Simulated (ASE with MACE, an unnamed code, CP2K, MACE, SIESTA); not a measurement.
**Running wurtzite SiC, size series (128 atoms) with machine-learned potentials**

Wanted: machine-learned potentials inputs and outputs for wurtzite SiC, size series (128 atoms), checked against a plane-wave reference.

Method: the method is named at each step, in ASE with MACE.

**1. Starting point**

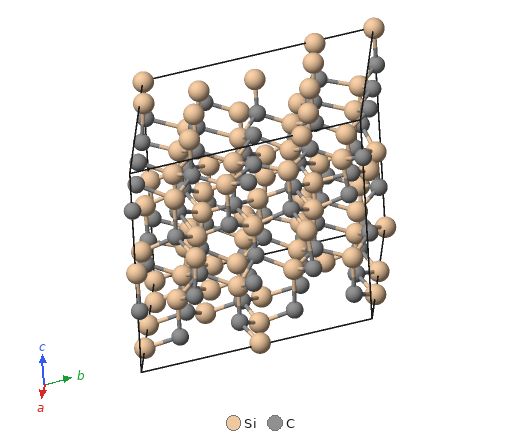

Start, viewed slightly off an axis; silicon light orange, carbon grey. Bonds to atoms that aren't drawn are left out. Some periodic images of atoms are drawn too.

The cell holds 128 atoms: 64 Si and 64 C. Its edges and angles: a = 12.304 Å, b = 12.304 Å, c = 10.096 Å, α = 90.0°, β = 90.0°, γ = 120.0°. It derives from SiC (wurtzite), repeated 4×4×2. Wurtzite SiC (a = 3.076 Å, c = 5.048 Å), 4 x 4 x 2 conventional cells; every coordinate displaced by a Gaussian of 0.08 Å. Then every atom was moved at random, 0.03 Å r.m.s. a Cartesian component.

The yardstick, on the same geometry:

- method: Kohn-Sham DFT, PBE, PAW, plane waves (unnamed code); cutoff 420 eV, Γ point, fermi-dirac smearing of 0.05 eV; PAW set soft_2
- r.m.s. force component: 3.132 eV/Å
- longest force: 14.97 eV/Å
- gap (highest filled to lowest empty level): 1.87 eV
- SCF cycles: 8
- time: 11 s on 8 threads of Arm Neoverse V1, shared host
- CPU time: 72 s

**2. MACE MP-0b2 small potential**

Method: machine-learned interatomic potential MACE MP-0b2 small, trained on PBE(+U) plane-wave data.

The input, run.py:

```python
import numpy as np
from ase.io import read
import mlip  # loads the published weights by name

atoms = read("structure.xyz")
atoms.calc = mlip.calc("mace-mp-0b2-small")
energy = atoms.get_potential_energy()
forces = atoms.get_forces()
print(f"energy {energy:.6f} eV")
print("forces (eV/A)")
for i, (a, f) in enumerate(zip(atoms, forces)):
    print(f"{i:4d} {a.symbol:2s} {f[0]:10.5f} {f[1]:10.5f} {f[2]:10.5f}")
```

The input, structure.xyz:

```xyz
128
Lattice="12.30400 0.00000 0.00000 -6.15200 10.65558 0.00000 0.00000 0.00000 10.09600" Properties=species:S:1:pos:R:3 pbc="T T T"
Si 0.10575 0.02419 10.08510
C -0.08373 1.84267 0.68522
Si -0.05721 1.84661 2.51976
C -0.02172 0.08940 3.10018
Si 12.27004 0.05754 5.01155
C 0.09308 1.84459 5.62711
Si 0.07801 1.99472 7.61935
C 0.01212 0.02760 8.19916
Si -1.32170 2.72058 0.14528
C -1.35079 4.31242 0.62413
Si -1.45981 4.36548 2.52339
C -1.48749 2.63779 3.21245
Si -1.59774 2.79400 5.11171
C -1.63600 4.47460 5.65103
Si -1.68626 4.37412 7.70890
C -1.54587 2.76257 8.32950
Si 9.07660 5.48560 0.06179
C -3.27871 6.96331 0.61747
Si -3.12214 7.06785 2.64041
C 9.11782 5.35347 3.13208
Si -2.98643 5.40003 4.99257
C -3.00138 6.87210 5.79833
Si -3.23731 7.09896 7.46488
C 9.10305 5.37691 8.24520
Si 7.68883 7.92956 9.95506
C -4.39462 9.73430 0.64806
Si -4.76097 9.64618 2.63001
C 7.60196 8.11987 3.19538
Si 7.54001 7.91028 5.09777
C -4.61234 9.90404 5.78460
Si -4.58619 9.93739 7.73778
C -4.50406 8.03377 8.18422
Si 2.95364 0.18999 10.07086
C 3.02334 1.75433 0.75124
Si 2.95253 1.78619 2.72501
C 3.05804 0.02920 3.14511
Si -3.17074 10.63214 4.89706
C 2.97806 1.81145 5.68778
Si 3.08271 1.73398 7.66307
C -3.27459 10.64429 8.08326
Si 1.51819 2.73699 10.06692
C 1.57134 4.58978 0.61424
Si 1.50970 4.50795 2.49957
C 1.44910 2.66784 3.27454
Si 1.69358 2.68020 4.97541
C 1.76119 4.38626 5.74018
Si 1.69906 4.55441 7.67952
C 1.60543 2.55031 8.28175
Si -0.05592 5.31404 9.96495
C 0.06681 6.98367 0.52661
Si 0.03722 7.10035 2.62254
C 0.02565 5.37627 3.07393
Si -0.11264 5.52843 5.04043
C 0.10083 7.14808 5.73200
Si -0.05931 6.96854 7.64802
C 0.09972 5.34601 8.30204
[... 68 atom lines left out ...]
Si 4.55556 8.06478 5.02639
C 4.67214 9.80985 5.77330
Si 4.66562 9.57393 7.56574
C 4.69810 8.07874 8.17110
```

Command:

```console
$ OMP_NUM_THREADS=4 python run.py > output.txt
```

Output:

```text
energy -918.645950 eV
forces (eV/A)
   0 Si   -1.22016   -0.32473    1.59844
   1 C     7.19323   -4.07497    0.72136
   2 Si    1.90566   -1.15363    0.84553
   3 C    -0.10342   -1.00798    0.89652
   4 Si    1.10756    0.42107    1.40097
   5 C    -1.79635    1.10284    1.62465
   6 Si   -2.34267   -3.48763   -1.73357
   7 C    -1.56370    1.27212    0.59010
   8 Si   -7.79884   -1.33377   -4.60425
   9 C    -3.39484    5.62380    1.87153
  10 Si   -1.52348    1.44342   -0.44931
  11 C    -2.49867    1.08017   -0.13264
  12 Si    2.46860   -2.82073   -1.23435
  13 C     2.96184    0.83447    2.01630
  14 Si    1.94092    4.15554   -1.97739
  15 C     0.56098   -2.81139   -0.59755
  16 Si    3.90252   -8.72289   -3.42052
  17 C     3.03194    8.76253    3.94904
  18 Si   -1.46365    1.61404   -2.65623
  19 C     2.68483   -1.22806    0.21029
  20 Si   -3.83468   -4.43138   -0.80458
  21 C    -1.22498    6.47425   -4.10006
  22 Si    4.50310   -0.94491    3.78978
  23 C     1.28908   -0.89788    0.64929
[...]
120 Si   -1.07426   -2.04250    3.63206
 121 C     2.34710    0.74520   -0.94453
 122 Si    1.06404   -1.01755   -1.18734
 123 C    -0.91306   -0.44752    1.73334
 124 Si    1.68416   -0.24721   -0.18683
 125 C    -1.76349    0.14920   -2.91017
 126 Si   -0.58578    9.82834   -0.30989
 127 C    -0.80887   -7.72295    1.21482
```

Banners, paths, timers and routine set-up lines are dropped from the logs unmarked, and long logs keep their key lines alone; longer cuts are marked.

Against the reference:

```yaml
r_m_s_force_component: 3.232 eV/Å
r_m_s_difference_of_force_components: 326 meV/Å
longest_difference_of_force_vectors: 1211 meV/Å
force_difference_over_r_m_s_force: 10.41 %
slope_of_forces_against_the_reference_s: 1.027
correlation_of_force_components: 0.9952
```

Length of the force difference by element (eV/Å):

```csv
element,atoms,mean,most
C,64,0.46,1.0
Si,64,0.57,1.2
```

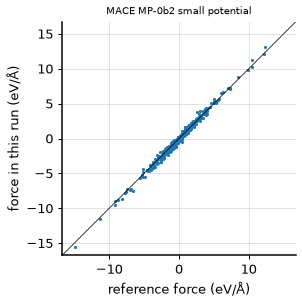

Force components against those of the reference; the line marks equality.

A closer look about Si31, picked at random: 9 atoms, nearest first, numbered in the order of the input, with positions taken from that point.

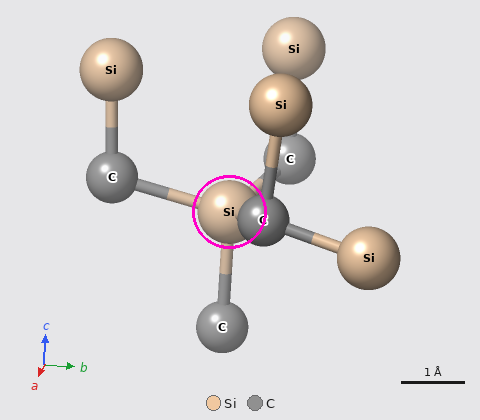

The atoms of the table, within 3.0 Å (arrows a, b, c point along x, y, z); some may hide others; the central atom is ringed.

```csv
atom,x,y,z,distance (Å),bonds,Fx,Fy,Fz (eV/Å)
Si31,0.00,0.00,0.00,0.00,4,-8.90,-7.57,-5.62
C40,1.31,0.71,0.35,1.53,4,12.18,5.15,5.15
C8,-1.55,0.75,0.46,1.78,4,-1.56,1.27,0.59
C30,-0.03,-0.03,-1.95,1.95,4,-1.37,-2.74,-1.75
C32,0.08,-1.90,0.45,1.96,4,-2.07,2.23,-0.72
Si1,-1.46,0.74,2.35,2.86,4,-1.22,-0.32,1.60
Si33,1.39,0.91,2.33,2.86,4,2.70,-3.40,-0.39
Si39,1.52,2.45,-0.07,2.88,4,1.35,1.51,-2.52
Si25,-0.03,-2.01,2.22,2.99,4,-0.98,1.51,3.85
```

Atoms are counted from 1 here, from 0 in the log.

Forces lie 10 % from the reference's.

**3. Summary of results**

* force difference from the reference: MACE MP-0b2 small potential, 10 %

What this shows: Machine-learned potentials differ by 10 % (MACE MP-0b2 small potential); they were trained on other programs' data. Machine-learned potentials mimic data converged in k, so the reference's own k-point error enters their differences. The electronic-structure runs sample only Γ, in a cell whose shortest periodic width is 10 Å.

[Also dropped from logs without a mark: logging warnings of Python, and SIESTA's first energy breakdown and zero terms.]

[Logs are printed without paths, hosts, clocks, repeated set-up lines and the standing remarks that a program may print on its own settings, such as how far it seeks lower states.]

[Hosts, paths, dates, database ids (printed as entryN), source tags and the programs' standing remarks are cut or masked in the printed files.]
